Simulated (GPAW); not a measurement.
# Ni3 Cu5 Ni3 111: which magnetic order is lowest

Does Ni3 Cu5 Ni3 111 prefer parallel or opposed moments, or none?

Program: GPAW 26.7.0. Level of theory: PBE; plane waves with GPAW's PAW setups, scalar-relativistic. Results are calculated unless marked as measured.

## Step 1: Starting point

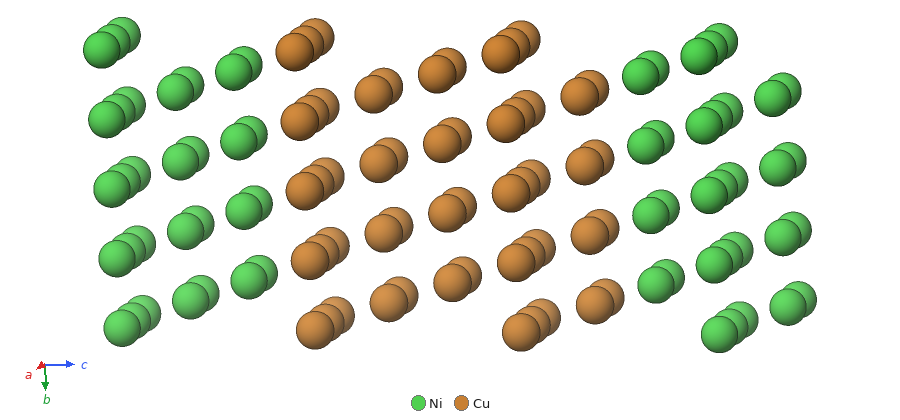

Start, viewed from the side, with the c axis across the page; nickel green, copper orange. 2×4×1 cells are drawn. Some periodic images of atoms are drawn too.

The cell holds 11 atoms: 6 Ni and 5 Cu. Its edges and angles: a = 2.556 Å, b = 2.556 Å, c = 32.058 Å, α = 90.0°, β = 90.0°, γ = 120.0°. ideal sites on the substrate's mesh, layer spacings from atomic volumes, unrelaxed, 12 A of vacuum. Vacuum lies along c.

## Step 2: Run 1 (ferro ++++++)

The parallel start comes first: it fits the smallest cell, keeps the most symmetry and shows whether parallel moments form.

Contents of order1.py:

```python
import json
import numpy as np
from ase import Atoms
from ase.parallel import paropen, parprint
from gpaw import GPAW

atoms = Atoms(['Ni', 'Ni', 'Ni', 'Cu', 'Cu', 'Cu', 'Cu', 'Cu', 'Ni', 'Ni', 'Ni'],
    cell=[[2.556191, 0.0, 0.0],
         [-1.278096, 2.213726, 0.0],
         [0.0, 0.0, 32.057584]],
    scaled_positions=[[0.0, 0.0, 0.187163],
         [0.333333, 0.666667, 0.24725],
         [0.666667, 0.333333, 0.307337],
         [0.0, 0.0, 0.369904],
         [0.333333, 0.666667, 0.434952],
         [0.666667, 0.333333, 0.5],
         [0.0, 0.0, 0.565048],
         [0.333333, 0.666667, 0.630096],
         [0.666667, 0.333333, 0.692663],
         [0.0, 0.0, 0.75275],
         [0.333333, 0.666667, 0.812837]],
    pbc=True,
    magmoms=[0.8, 0.8, 0.8, 0.0, 0.0, 0.0, 0.0, 0.0, 0.8, 0.8, 0.8])
atoms.calc = GPAW(mode={'name': 'pw', 'ecut': 450},
    xc='PBE',
    kpts={'size': (20, 20, 1), 'gamma': True},
    occupations={'name': 'fermi-dirac', 'width': 0.05},
    convergence={'density': 1e-05, 'energy': 1e-05},
    maxiter=200,
    mixer={'name': 'pulay', 'beta': 0.03, 'nmaxold': 8, 'weight': 100},
    symmetry={'tolerance': 1e-4},
    txt='order1.txt')
e = atoms.get_potential_energy(force_consistent=True)
res = {'free_energy': e, 'energy_sigma0': atoms.get_potential_energy(), 'fermi_energy': atoms.calc.get_fermi_level()}
res['moments'] = atoms.get_magnetic_moments().tolist()
res['total'] = atoms.get_magnetic_moment()
parprint('site moments (muB):', np.round(res['moments'], 3))
parprint(f"total moment: {res['total']:.3f} muB")
parprint(f'free energy: {e:.6f} eV')
atoms.calc.write('order1.gpw')
with paropen('results.json', 'w') as f:
    json.dump(res, f)
```

Launch:

```
$ OMP_NUM_THREADS=1 mpirun -n 4 gpaw python order1.py > order1.log
```

Numbers of over 12 decimals in the logs are rounded to 6 here.

What it wrote:

```text
site moments (muB): [ 0.749  0.718  0.483 -0.004 -0.004 -0.001 -0.004 -0.004  0.483  0.718
  0.749]
total moment: 3.643 muB
free energy: -60.226462 eV

--- order1.txt ---
Input parameters:
  mode=PW(ecut=450),
  convergence={'density': 1e-05, 'energy': 1e-05},
  kpts=MonkhorstPack(size=(20, 20, 1), gamma=True),
  maxiter=200,
  mixer=Pulay(name='pulay', nmaxold=8, beta=0.03, weight=100, sigma=0.015, g_ss=None),
  occupations=Occupations(name='fermi-dirac', width=0.05),
  symmetry=Symmetry(tolerance=0.0001),
  xc=XC(name='PBE')

Diagonalizing LCAO Hamiltonian
Converting LCAO to pw mode

        Ni

       Ni

           Ni

        Cu

       Cu

           Cu

        Cu

       Cu

           Ni

        Ni

       Ni

Atoms  # Å, Bohr magnetons
|    | symbol |         x |        y |         z |    initial magnetic moments |
|----|--------|-----------|----------|-----------|-----------------------------|
|  0 |     Ni |  0.000000 | 0.000000 |  5.999994 | ( 0.0000,  0.0000,  0.8000) |
|  1 |     Ni | -0.000002 | 1.475818 |  7.926238 | ( 0.0000,  0.0000,  0.8000) |
|  2 |     Ni |  1.278097 | 0.737908 |  9.852482 | ( 0.0000,  0.0000,  0.8000) |
|  3 |     Cu |  0.000000 | 0.000000 | 11.858229 | ( 0.0000,  0.0000,  0.0000) |
|  4 |     Cu | -0.000002 | 1.475818 | 13.943510 | ( 0.0000,  0.0000,  0.0000) |
|  5 |     Cu |  1.278097 | 0.737908 | 16.028792 | ( 0.0000,  0.0000,  0.0000) |
|  6 |     Cu |  0.000000 | 0.000000 | 18.114074 | ( 0.0000,  0.0000,  0.0000) |
|  7 |     Cu | -0.000002 | 1.475818 | 20.199355 | ( 0.0000,  0.0000,  0.0000) |
|  8 |     Ni |  1.278097 | 0.737908 | 22.205102 | ( 0.0000,  0.0000,  0.8000) |
|  9 |     Ni |  0.000000 | 0.000000 | 24.131346 | ( 0.0000,  0.0000,  0.8000) |
| 10 |     Ni | -0.000002 | 1.475818 | 26.057590 | ( 0.0000,  0.0000,  0.8000) |

Unit cell  # Å
| periodic |         x |        y |         z |   lengths |     angles |
|----------|-----------|----------|-----------|-----------|------------|
|      yes |  2.556191 | 0.000000 |  0.000000 |  2.556191 |  90.000000 |
|      yes | -1.278096 | 2.213726 |  0.000000 |  2.556191 |  90.000000 |
|      yes |  0.000000 | 0.000000 | 32.057584 | 32.057584 | 120.000014 |

Number of symmetries: 6

BZ-sampling:
  Number of BZ points: 400
  Number of IBZ points: 44

  Monkhorst-Pack size: [20, 20, 1]
  Monkhorst-Pack shift: [0.025, 0.025, 0.0]

K-points  # in reciprocal-cell coordinates
|     |                                coordinates |     weight |
|-----|--------------------------------------------|------------|
|   0 | ( -0.00000000,  -0.00000000,   0.00000000) | 0.00250000 |
|   1 | (  0.05000000,  -0.00000000,   0.00000000) | 0.01500000 |
|   2 | (  0.10000000,  -0.05000000,   0.00000000) | 0.01500000 |
|   3 | (  0.10000000,  -0.00000000,   0.00000000) | 0.01500000 |
|   4 | (  0.15000000,  -0.05000000,   0.00000000) | 0.03000000 |
|   5 | (  0.15000000,  -0.00000000,   0.00000000) | 0.01500000 |
|   6 | (  0.20000000,  -0.10000000,   0.00000000) | 0.01500000 |
|   7 | (  0.20000000,  -0.05000000,   0.00000000) | 0.03000000 |
|   8 | (  0.20000000,  -0.00000000,   0.00000000) | 0.01500000 |
|   9 | (  0.25000000,  -0.10000000,   0.00000000) | 0.03000000 |
| ... |                                            |            |
|  43 | (  0.50000000,   0.50000000,   0.00000000) | 0.00750000 |

Plane wave coefficients: 4029
Cutoff: 450.000000 eV

Spin-components: 2 (collinear spins)
Bands:           98
Projectors:      66
Spin-degeneracy: 1
Datatype:        complex128

Parallelization:
  kpt:    4
  domain: 1
  band:   1

Density:
  Valence electrons: 151.0
  Components: 2
  Grid points: [ 14  14 160]
  Charge: 0.0  # |e|

Potential:
  Grid points: [ 14  14 160]

species:
  Ni:
    name:    Nickel
    Z:       28.0
    valence: 16
    core:    12
    charge:  0.0  # [|e|]
    compensation charges:
      type: gauss
      rc: 0.36  # [Å]
      lmax: 2
    cutoffs:
      filter: 2.14  # [Å]
      core: 1.98  # [Å]
    projectors
    | kind |    occ | energy [eV] | rcut [Å] |
    |------|--------|-------------|----------|
    |   4s |  2.000 |      -5.642 |    1.164 |
    |   3p |  6.000 |     -71.394 |    1.207 |
    |   4p |  0.000 |      -1.226 |    1.207 |
    |   3d |  8.000 |      -8.875 |    1.138 |
    |    s |        |      21.570 |    1.164 |
    |    d |        |      18.337 |    1.138 |

    Using partial waves for Ni as LCAO basis

  Cu:
    name:    Copper
    Z:       29.0
    valence: 11
    core:    18
    charge:  0.0  # [|e|]
    compensation charges:
      type: gauss
      rc: 0.33  # [Å]
      lmax: 2
    cutoffs:
      filter: 2.06  # [Å]
      core: 2.43  # [Å]
    projectors
    | kind |    occ | energy [eV] | rcut [Å] |
    |------|--------|-------------|----------|
    |   4s |  1.000 |      -4.609 |    1.164 |
    |   4p |  0.000 |      -0.698 |    1.164 |
    |   3d | 10.000 |      -5.039 |    1.058 |
    |    s |        |      22.603 |    1.164 |
    |    p |        |      26.513 |    1.164 |
    |    d |        |      22.172 |    1.058 |

    Using partial waves for Cu as LCAO basis

Reference energy: -473315.249889  # eV

eigensolver:
  PPCG
  Converge bands: occupied
  niter=2

density mixing:
  Pulay-Mixer
  Linear mixing parameters: 0.03
  Old densities: 8
  Fourier metric: weight=100, sigma=0.015

occupation numbers:
  Fermi-Dirac:
    width: 0.0500  # eV

poisson solver:
  ecut: 3600.000000  # eV

xc functional:
  name: PBE with 2 nearest neighbor stencil

convergence criteria:
- Maximum integral of absolute [dens]ity change: 1e-05 electrons / valence electron
- Maximum [total energy] change in last 3 cyles: 1e-05 eV / valence electron
- Maximum integral of absolute [eigenst]ate change: 4e-08 eV^2 / valence electron
maximum number of iterations: 200

SCF iterations
|iter     |      energy | eigst |  dens |  magmom |
|---------|-------------|-------|-------|---------|
|iter:   1|       0s |  -91.202512 | +0.58 |       |  +4.8043|
|iter:   2|      18s | -257.637531 | +1.34 | -0.72 |  +4.6708|
|iter:   3|      37s |  -69.306879 | -0.07 | -0.52 |  +4.6453|
|iter:   4|      55s |  -63.345841 | -1.19 | -1.00 |  +4.6536|
|iter:   5|      73s |  -65.890746 | -1.60 | -1.21 |  +4.6252|
|iter:   6|      91s |  -62.324246 | -1.90 | -1.03 |  +4.6061|
|iter:   7|     109s |  -61.198247 | -1.98 | -1.18 |  +4.5364|
|iter:   8|     127s |  -60.588022 | -2.38 | -1.30 |  +4.4900|
|iter:   9|     145s |  -60.219066 | -2.03 | -1.43 |  +4.3872|
|iter:  10|     164s |  -60.102992 | -2.49 | -1.54 |  +4.3391|
[... 51 iterations left out ...]
|iter:  62|    1057s |  -60.178405c| -8.15c| -4.48 |  +3.6454|
|iter:  63|    1066s |  -60.178402c| -7.88c| -4.50 |  +3.6453|
|iter:  64|    1074s |  -60.178402c| -8.36c| -4.54 |  +3.6453|
|iter:  65|    1083s |  -60.178402c| -8.44c| -4.55 |  +3.6451|
|iter:  66|    1091s |  -60.178403c| -8.13c| -4.57 |  +3.6447|
|iter:  67|    1100s |  -60.178401c| -7.87c| -4.61 |  +3.6443|
|iter:  68|    1109s |  -60.178398c| -8.04c| -4.68 |  +3.6441|
|iter:  69|    1117s |  -60.178395c| -7.72c| -4.71 |  +3.6436|
|iter:  70|    1126s |  -60.178391c| -7.48c| -4.86 |  +3.6431|
|iter:  71|    1134s |  -60.178389c| -7.83c| -5.13c|  +3.6429|

Converged in 71 steps
Energy contributions relative to reference atoms: (reference = -473315.249889)

Energy contributions:
  Kinetic:         -26.868164
  Coulomb:          23.646129
  Zero:              1.355756
  External:          0.000000
  Xc:              -58.264037
  Entropy:          -0.096146
  Spinorbit:         0.000000
  ----------------------------
  Free energy:     -60.226462
  Extrapolated:    -60.178389

dipole moment: (-12.723415, -17.584207, -0.000006)  # |e|*Ang

Total magnetic moment: (0.000000, 0.000000, 3.642920)

Local magnetic moments
|        x |        y |         z |
|----------|----------|-----------|
| 0.000000 | 0.000000 |  0.748704 |  # Ni   0
| 0.000000 | 0.000000 |  0.718122 |  # Ni   1
| 0.000000 | 0.000000 |  0.483476 |  # Ni   2
| 0.000000 | 0.000000 | -0.004498 |  # Cu   3
| 0.000000 | 0.000000 | -0.004360 |  # Cu   4
| 0.000000 | 0.000000 | -0.000788 |  # Cu   5
| 0.000000 | 0.000000 | -0.004359 |  # Cu   6
| 0.000000 | 0.000000 | -0.004498 |  # Cu   7
| 0.000000 | 0.000000 |  0.483473 |  # Ni   8
| 0.000000 | 0.000000 |  0.718119 |  # Ni   9
| 0.000000 | 0.000000 |  0.748707 |  # Ni  10

Fermi level: 4.169
Eigenvalues  # (at kpt = [-0.000, -0.000, 0.000])
| band index |      eig [eV] | occ [0-1] |      eig [eV] | occ [0-1] |
|------------|---------------|-----------|---------------|-----------|
|          0 |       -60.096 |     1.000 |       -59.193 |     1.000 |
|        ... |               |           |               |           |
|         73 |         2.907 |     1.000 |         3.502 |     1.000 |
|         74 |         2.929 |     1.000 |         3.502 |     1.000 |
|         75 |         3.156 |     1.000 |         3.770 |     1.000 |
|         76 |         3.156 |     1.000 |         3.770 |     1.000 |
|         77 |         3.156 |     1.000 |         3.770 |     1.000 |
|         78 |         3.156 |     1.000 |         3.770 |     1.000 |
|         79 |         3.545 |     1.000 |         4.319 |     0.047 |
|         80 |         3.545 |     1.000 |         4.332 |     0.037 |
|         81 |         3.545 |     1.000 |         4.332 |     0.037 |
|         82 |         3.546 |     1.000 |         4.333 |     0.036 |
|         83 |         4.308 |     0.059 |         4.333 |     0.036 |
|         84 |         4.395 |     0.011 |         4.390 |     0.012 |
|         85 |         8.701 |     0.000 |         8.698 |     0.000 |
|         86 |         9.156 |     0.000 |         9.168 |     0.000 |
|         87 |         9.357 |     0.000 |         9.373 |     0.000 |
|         88 |        11.114 |     0.000 |        11.161 |     0.000 |
|        ... |               |           |               |           |
|         97 |        21.839 |     0.000 |        21.878 |     0.000 |

No gap
No difference between direct/indirect transitions
```

It took 19 min on 4 MPI ranks of Arm Neoverse V1, shared host; peak memory 1.5 GiB; 78 min of CPU time.

Spin moment in the augmentation sphere by atom:

```csv
atom,spin moment in the augmentation sphere (μB)
Ni1,0.749
Ni2,0.718
Ni3,0.483
Cu4,-0.004
Cu5,-0.004
Cu6,-0.001
Cu7,-0.004
Cu8,-0.004
Ni9,0.483
Ni10,0.718
Ni11,0.749
```

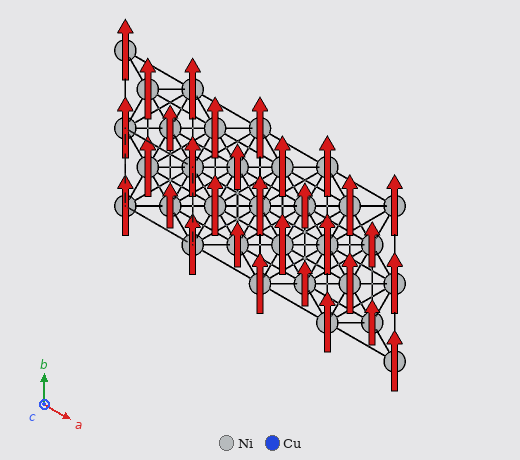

Spin moment in the augmentation sphere as arrows, the longest 0.749 μB. Up and down stand for the sign. Arrows give size and sign along the axis of quantisation, drawn up and down the page. 4×2×1 cells are drawn. Some periodic images of atoms are drawn too.

Numbers from this step:

| Item | Value |
| --- | --- |
| magnetization | 3.643 μB |
| final state | ferromagnetic |

After 71 cycles the largest moment stands at 0.749 μB.

(Continued in part 2 of 2.)

[Logs and program files are shortened in this print: banners, set-up blocks, solver, clock and traceback lines can be left out without a mark of their own.]

[Logs are printed without paths, hosts, clocks, repeated set-up lines and the standing remarks that a program may print on its own settings, such as how far it seeks lower states.]

[Hosts, paths, dates, database ids (printed as entryN), source tags and the programs' standing remarks are cut or masked in the printed files.]

[Where a cell is said to come from a database of computed structures, the database is the Materials Project.]
